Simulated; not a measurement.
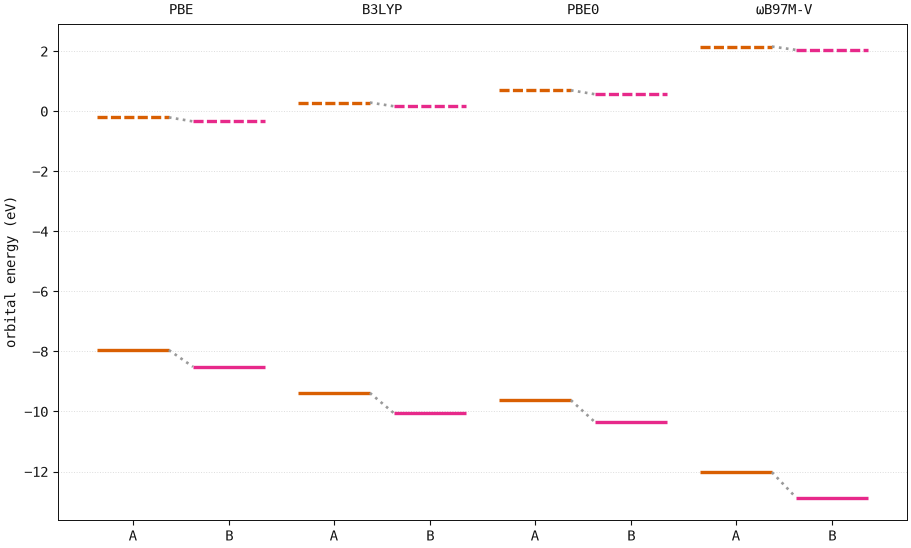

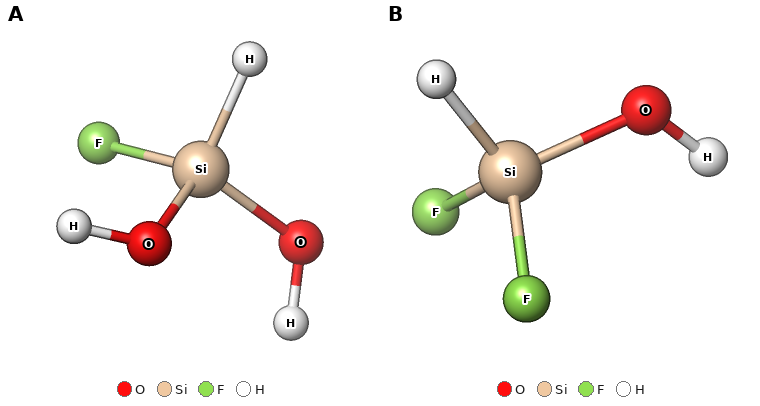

One change: A, SiH₃O₂F (SMILES O[SiH](O)F), becomes B, SiH₂OF₂ (SMILES O[SiH](F)F). OH on Si is replaced by F. HOMO (solid) and LUMO (dashed) computed in def2-TZVPP at PBE0-D4/def2-TZVP geometries, both minima by their frequencies, gas phase. Empty levels above zero depend strongly on the basis.

Question: What does the change do to HOMO and LUMO?

Answer: PBE: the HOMO falls by 0.56 eV, the LUMO falls by 0.13 eV, and the separation goes from 7.75 to 8.17 eV. B3LYP: the HOMO falls by 0.68 eV, the LUMO falls by 0.12 eV, and the separation goes from 9.67 to 10.22 eV. PBE0: the HOMO falls by 0.74 eV, the LUMO falls by 0.13 eV, and the separation goes from 10.32 to 10.92 eV. ωB97M-V: the HOMO falls by 0.84 eV, the LUMO falls by 0.11 eV, and the separation goes from 14.18 to 14.91 eV.

Question: Do the functionals agree on the effect?

Answer: They agree on the direction for both levels; the HOMO shift lies between −0.84 and −0.56 eV and the LUMO shift between −0.13 and −0.11 eV, while the separations themselves differ by up to 6.7 eV between functionals.
